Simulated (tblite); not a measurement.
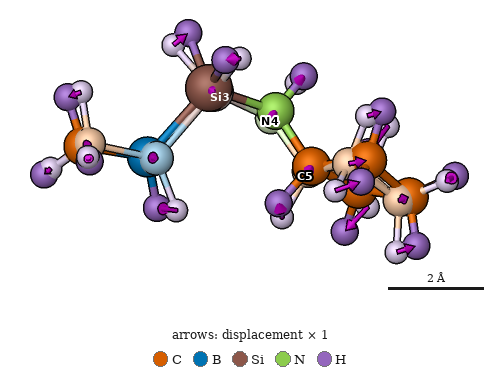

A relaxation of C₅H₁₄BNSi. The starting structure is drawn faded, the final one solid; purple arrows show the displacements, at their true length. The two geometries are superimposed by the best rigid fit.

Style: ball-and-stick. Shown at a tilt.

Computed with tblite, GFN2-xTB geometry optimisation, gas phase. 

Atoms of which element are displaced furthest, and by how much?

Hydrogen: up to 0.85 Å, against 0.45 Å for nitrogen.

What did the optimiser do to the structure, and how much energy did it gain?

After 138 geometry steps the energy has fallen by 18.7 kcal/mol. The largest move after the best rigid fit is that of an H atom, 0.85 Å. By element the largest moves are H 0.85 Å, N 0.45 Å, C 0.41 Å, B 0.34 Å, Si 0.18 Å. Among the contacts that change: C–C 1.503 → 1.549 Å, N–Si 1.768 → 1.732 Å, H–N 1.041 → 1.010 Å, H–Si 1.460 → 1.491 Å. Bond angles that change, for instance: B–Si–H 105.2° → 115.4°, B–C–H 106.5° → 114.7°, Si–N–C 115.8° → 123.9°. Among other motions, torsion angles change about C–N by about 30°, B–Si by about 20°, B–C by about 20°.

Time and hardware: the GFN2-xTB geometry optimisation behind this (22 atoms in its input) took 1.9 s on one thread of Arm Neoverse N1, with a peak memory of 0.18 GiB. The host was shared with other jobs.
